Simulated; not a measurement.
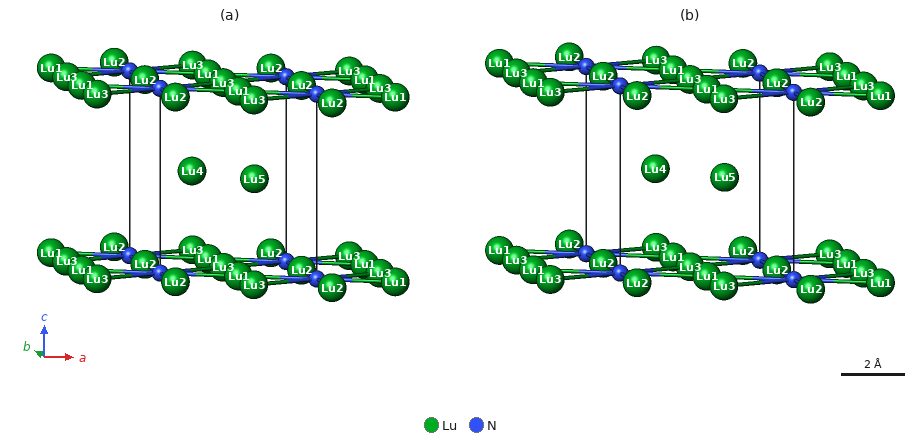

The structure of a crystal of Lu5N (a generated structure, set up in P6/mmm) (coarse preliminary run) before (left) and after (right) a relaxation, at one scale.

A ball-and-stick model of the cell of the calculation, seen slightly off an axis.

The calculation used an electronic-structure code, DFT PBE, scalar-relativistic, plane waves, PAW.

The input:
```yaml
crystal:
  lattice:
    - [5.30770109, 0.0, 0.0]
    - [-2.65385055, 4.59660398, 0.0]
    - [0.0, 0.0, 5.9360585]
  atoms:
    - { symbol: Lu, position: [0.5, 0.0, 0.0] }
    - { symbol: Lu, position: [0.0, 0.5, 0.0] }
    - { symbol: Lu, position: [0.5, 0.5, 0.0] }
    - { symbol: Lu, position: [0.33333333, 0.66666667, 0.5] }
    - { symbol: Lu, position: [0.66666667, 0.33333333, 0.5] }
    - { symbol: "N", position: [0.0, 0.0, 0.0] }
basis:
  ecutwfc: 420
kpoints:
  mp_grid: { grid: [6, 6, 4] }
hamiltonian:
  xc: pbe
scf:
  occupations: { method: gaussian, width: 0.1 }
  lower_state_search: "off"
output:
  forces: true
  stress: true
  eigenvalues: true
relax:
  adjacent_minimum: "off"
  f_tol: 0.04
  max_steps: 70
  cell: { stress_tol: 0.4 }
```

Command:
```bash
dft run input.yaml --threads 1 --pin off --max-ram 2560MiB --backend cpu --events-out ev --progress --plain --runs-dir out
```

What changed between the two?

Answer. The atoms keep their places relative to the cell (all moves are under 0.005 Å). The volume changes by +24.3 %, with a = b 5.308 → 5.880 Å (+10.8 %), c 5.936 → 6.015 Å (+1.3 %). Some distances before and after: Lu4–Lu5 3.064 → 3.395 Å, Lu1–Lu2 2.654 → 2.940 Å, Lu1–N6 2.654 → 2.940 Å, Lu1–Lu4 3.340 → 3.453 Å. The space group stays P6/mmm (No. 191). The energy falls by 1.192 eV per cell of the calculation in 4 accepted moves (6 points after the start). All forces vanish by symmetry, so only the cell relaxes. Pressure: 10.26 GPa at the start and 0.05 GPa at the end. At 2 points the geometry stayed and the basis and grid were re-selected for the new cell (energy shift of 55.4 meV per cell of the calculation at most each time). Cost: 2.4 min on 1 thread of Arm Neoverse V2, with other jobs on the host, peak memory 0.56 GiB.

Limits of the set-up: without a dispersion correction the spacing of layers or molecules that only dispersion holds together is unreliable.
